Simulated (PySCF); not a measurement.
C₅H₁₁AgN₂Si₂ (Ag(py)(N(SiH3)2))

The calculation's input:

```
{"job": {"kind": "uv", "xc": "CAM-B3LYP", "basis": "def2-SVPD", "ip": false, "nstates": 10}, "charge": 0, "multiplicity": 1}
Ag    -0.042676     0.007342    -0.690750
N     -0.018846    -0.007168     1.443573
C      1.139708    -0.090806     2.111149
C      1.201266    -0.093992     3.499758
C      0.016018    -0.005831     4.223857
C     -1.187905     0.081174     3.530053
C     -1.160528     0.076727     2.140517
H      2.047514    -0.157702     1.507556
H      2.169466    -0.164140     3.997969
H      0.029900    -0.005196     5.316111
H     -2.143181     0.151438     4.052615
H     -2.083277     0.141824     1.559353
N     -0.067513     0.008608    -2.725530
Si    -0.005661     1.523926    -3.536888
Si    -0.035255    -1.505733    -3.540072
H      1.268964     1.752735    -4.307469
H     -0.115925     2.659026    -2.558498
H     -1.117315     1.707338    -4.536742
H     -1.146766    -1.661815    -4.544546
H     -0.171956    -2.641162    -2.565351
H      1.237220    -1.760593    -4.306233
```

Run with:

```sh
OMP_NUM_THREADS=1 python probes_run.py task.json out
```

Geometry: PBE0-D3(BJ)/def2-SVP; core potentials replace the inner electrons of Ag.

These are results of CAM-B3LYP/def2-SVPD, SCF density, gas phase, scalar-relativistic core potentials on the heavy atoms in PySCF, not measurements.

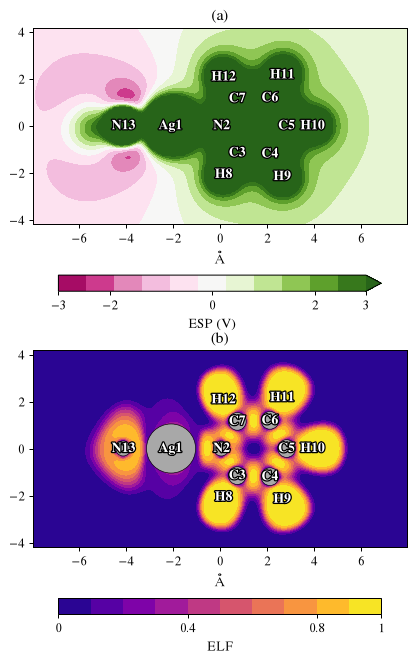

Figure 1. (a) electrostatic potential; (b) electron localisation function on the plane of atoms N2, C3 and H8. Grey discs cover the atomic cores in the ELF map.

Question: Read the bonding off the picture.

Answer: The plane passes through Ag, N, C and H nuclei. C–N (1.34 Å): the ELF peaks at about 0.95 between the atoms (localised, covalent bonding). C–C (1.39 Å): the ELF peaks at about 0.95 between the atoms: localised, covalent bonding. Ag–N (2.03 Å): the ELF peaks at about 0.85 in the valence shell of N, 0.6 Å from its nucleus, and is about 0.15 at the midpoint. C–H (1.09 Å): the ELF climbs to about 1 towards the hydrogen, as it does in any bond to H (a covalent bond by its length). Ag–N (2.13 Å): the ELF peaks at about 0.95 in the valence shell of N, 0.6 Å from its nucleus, and is about 0.15 at the midpoint. In this plane, outside the dense part of the molecule, the potential is most negative (−2.2 V) near N13.

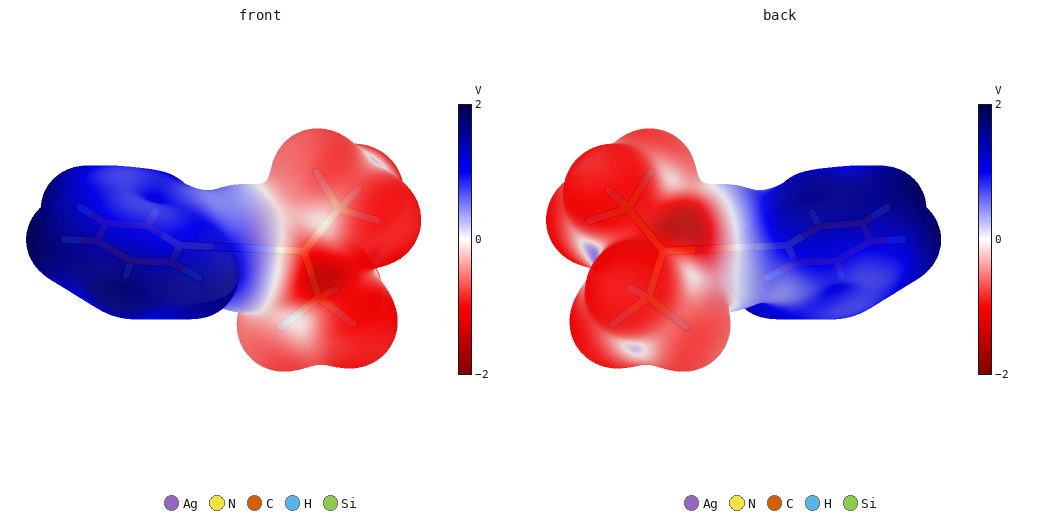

Figure 2. The molecular electrostatic potential painted on the density surface at 0.002 e/bohr³, seen from the front and from behind; red is negative and blue positive.

Question: Describe the electrostatic potential map.

Answer: The most negative region (about −1.4 V, or −32 kcal/mol for a unit charge) lies over N13, the most positive (about +1.9 V, or +44 kcal/mol for a unit charge) over H9, H10 and H11. N13 is a likely acceptor of a hydrogen bond.

Question: How polar is the molecule by this calculation?

Answer: Its dipole moment is 11.51 D.

Time and hardware: the TDDFT CAM-B3LYP/def2-SVPD run behind this (21 atoms in its input) took 4.3 min (wall time) on one thread of Arm Neoverse V1, with a peak memory of 2 GiB. The host was shared with other jobs, which can slow a run.
